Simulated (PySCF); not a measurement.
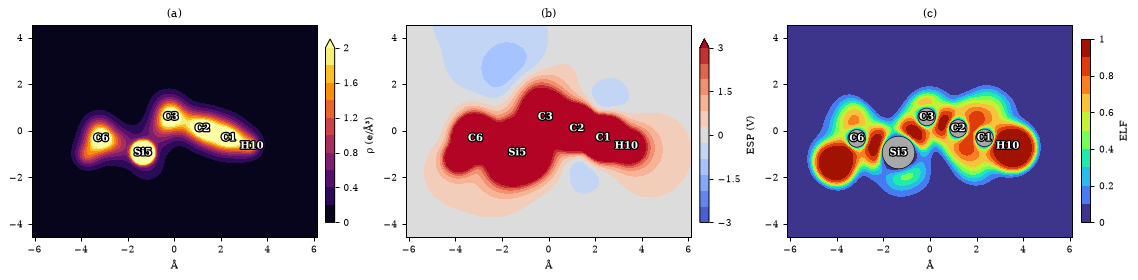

C7H12OSi. (a) electron density; (b) molecular electrostatic potential; (c) electron localisation function on the plane of atoms C3, Si5 and C6. Grey discs cover the atomic cores in the ELF map.

Geometry: GFN2-xTB.

These are results of PySCF, PBE0/pcSseg-1, SCF density, gas phase, non-relativistic, not measurements.

```yaml
atoms:
  - { symbol: C, position_ang: [-1.3766, 2.6450, 0.4803] }
  - { symbol: C, position_ang: [-0.8626, 1.5631, 0.4484] }
  - { symbol: C, position_ang: [-0.2200, 0.2724, 0.4674] }
  - { symbol: C, position_ang: [0.1456, -0.1154, 1.9036] }
  - { symbol: Si, position_ang: [1.3980, 0.3845, -0.6122] }
  - { symbol: C, position_ang: [2.2952, -1.2809, -0.5846] }
  - { symbol: C, position_ang: [-1.0392, -0.8029, -0.1885] }
  - { symbol: C, position_ang: [-2.0509, -0.3327, -1.2013] }
  - { symbol: O, position_ang: [-0.8619, -1.9764, 0.0510] }
  - { symbol: H, position_ang: [-1.8341, 3.5886, 0.5010] }
  - { symbol: H, position_ang: [0.5230, -1.1345, 1.9222] }
  - { symbol: H, position_ang: [0.8978, 0.5569, 2.3101] }
  - { symbol: H, position_ang: [-0.7379, -0.0664, 2.5399] }
  - { symbol: H, position_ang: [2.1976, 1.4597, -0.0153] }
  - { symbol: H, position_ang: [0.9925, 0.7646, -1.9718] }
  - { symbol: H, position_ang: [2.8111, -1.4420, 0.3581] }
  - { symbol: H, position_ang: [3.0356, -1.3352, -1.3765] }
  - { symbol: H, position_ang: [1.5966, -2.1023, -0.7219] }
  - { symbol: H, position_ang: [-1.6153, 0.4187, -1.8552] }
  - { symbol: H, position_ang: [-2.4186, -1.1758, -1.7817] }
  - { symbol: H, position_ang: [-2.8848, 0.1282, -0.6736] }
```

Read the bonding off the picture.

The plane passes through C, Si and H nuclei. C–C (1.20 Å): ρ is about 2.7 e/Å³ halfway; the ELF peaks at about 0.85 between the atoms (a multiple bond). C–Si (1.89 Å): ρ is about 0.93 e/Å³ halfway; the ELF peaks at about 0.95 between the atoms, as expected for a covalent bond. C–H (1.05 Å): ρ is about 2.1 e/Å³ halfway; the ELF climbs to about 1 towards the hydrogen, as it does in any bond to H: an ordinary covalent bond to hydrogen. C–Si (1.95 Å): the density is about 0.83 e/Å³ at the midpoint; the ELF peaks at about 0.95 between the atoms (localised, covalent bonding). Outside the dense part of the molecule the potential is most negative (−1.3 V) near O9, which lies off the plane.

Cost: the PBE0/pcSseg-1 NMR shielding run behind this (21 atoms in its input) took 94 s (wall time) on one thread of Arm Neoverse N1, with a peak memory of 1 GiB. The host was shared with other jobs, which can slow a run.
